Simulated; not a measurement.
System: YSiRh$_{3}$, space group Pm-3m, 5 atoms in the cell, a structure borrowed from another compound.

```xyz
5
Lattice="4.2955 0.0000 0.0000 0.0000 4.2955 0.0000 0.0000 0.0000 4.2955" Properties=species:S:1:pos:R:3 pbc="T T T"
Y     0.0000    0.0000    0.0000
Rh    0.0000    2.1478    2.1478
Rh    2.1478    0.0000    2.1478
Rh    2.1478    2.1478    0.0000
Si    2.1478    2.1478    2.1478
```

DFT with r2SCAN, PAW plane waves, no spin polarisation, 8×8×8 k mesh, 500 eV cutoff, Fermi-Dirac smearing of 0.1 eV.

Predict the main features of the band structure and density of states. The path is Γ–X–M–Γ–R–X–R–M.

A metal: 3 bands cross the Fermi level along this path. The last band that the electron count would fill rises to 0.38 eV above the Fermi level at R, leaving holes there, and the next band dips to 0.48 eV below it at Γ, holding electrons: an overlap of 0.86 eV. Bands cross the Fermi level on Γ–X, M–Γ, Γ–R, R–X, X–R and R–M, and not on X–M. At M the nearest levels lie 1.06 eV below and 0.78 eV above the Fermi level.

The structure was built from a prototype or by substitution, so it need not be a known phase. The cell is at 17 GPa in this functional.

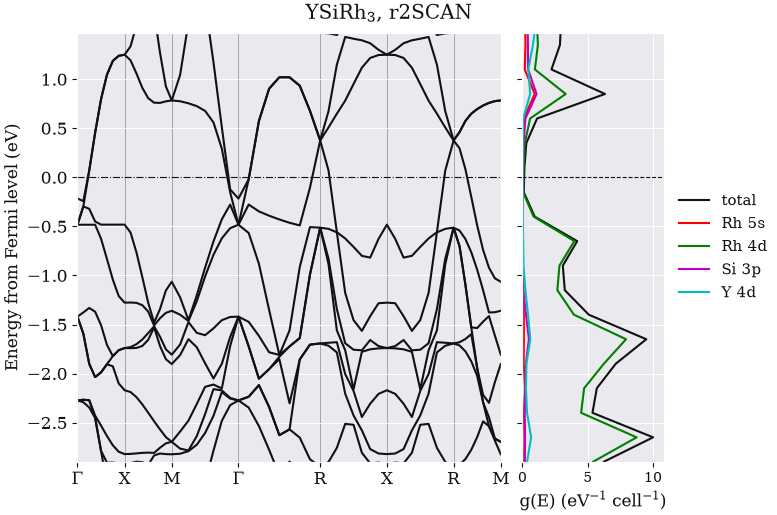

Band structure and density of states. Energies are counted from the Fermi level. The path runs straight from each named point to the next. The partial curves are projected on Löwdin-orthogonalised atomic shells.

Time and hardware: the run behind this (5 atoms in its input) needed 56 s (wall time) on one thread (processor not recorded). The program was a development build.
